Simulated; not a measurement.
## TeWS monolayer, Janus: energy less the reference against strain, fitted and tested on a withheld row

System: TeWS monolayer, Janus, 1 W, 1 S and 1 Te in the cell. From the study “TeWS monolayer, Janus under uniaxial strain along a, the zigzag direction, with the width clamped”.

Method: DFT PBEsol, scalar-relativistic, plane waves, PAW; PAW set soft_1. Settings shared by all rows: cutoff 420 eV, 9×9×1 k-mesh. The width is clamped, so the contraction across the strain that a free sheet shows is left out. Spin-orbit coupling is left out, which can matter for the heavy elements here. The starting cell was built on a prototype and not taken from a measurement. The PAW files were made for PBE; the program adapts parts of them to the functional of the run, but their partial waves stay those of PBE, an approximation that was not tested in this session. Only the zone centre was solved, so an instability at another wavevector cannot show here.

Energies are extrapolated to zero smearing, and E0 is that at rest; the cell is clamped and the atoms are relaxed.

The table, with one value held back:

| strain (%) | energy less the reference (meV/atom) |
| --- | --- |
| -3 | 12.30 |
| -2 | 5.29 |
| -1 | 1.28 |
| 0 | 0.00 |
| 1 | 1.21 |
| 2 | ? |
| 3 | 10.25 |
| 4 | 17.71 |
| 5 | 26.90 |

**Question.** Fit the rows given and predict the energy less the reference at strain = 2 %.

**Law.** Counted from rest, the energy starts with the square of the strain, and a cubic term holds the first anharmonic part. In symbols, E = c2 x² + c3 x³, x in %, with energy less the reference in meV/atom.

**Fit.** Least squares on 7 rows gives c2 = 1.2545 and c3 = -0.036074.

| strain (%) | computed | fit | computed − fit |
| --- | --- | --- | --- |
| -3 | 12.30 | 12.264 | 0.036 |
| -2 | 5.29 | 5.307 | -0.017 |
| -1 | 1.28 | 1.291 | -0.011 |
| 1 | 1.21 | 1.218 | -0.008 |
| 3 | 10.25 | 10.317 | -0.067 |
| 4 | 17.71 | 17.763 | -0.053 |
| 5 | 26.90 | 26.853 | 0.047 |

The cubic term is negative, so stretching costs less than compression of the same size.

**Prediction.** At strain = 2 % the law predicts 4.729 meV/atom. The computed value is 4.69 meV/atom, 0.039 below the prediction. The row lies between fitted rows, so this is an interpolation. The miss is about equal to the rms residual of the fit, 0.040.

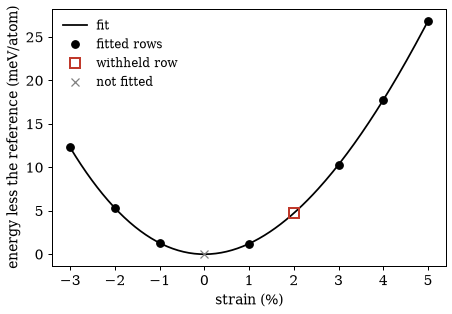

The rows, the fitted law and the withheld row.

Wall times in the study that this comes from, which may hold more runs than are used here (PBEsol, TeWS, 3 atoms, k-mesh 9×9×1, cutoff 420 eV), all on 4 threads of Arm Neoverse V2, shared host:

| run | runs | wall time |
| --- | --- | --- |
| cell relaxation | 3 | 8.8 to 15 s each |
| DFPT phonons | 9 | 32 to 42 s each |
| relaxation of atoms | 8 | 19 to 20 s each |

[Hosts, paths, dates, database ids (printed as entryN), source tags and the programs' standing remarks are cut or masked in the printed files.]
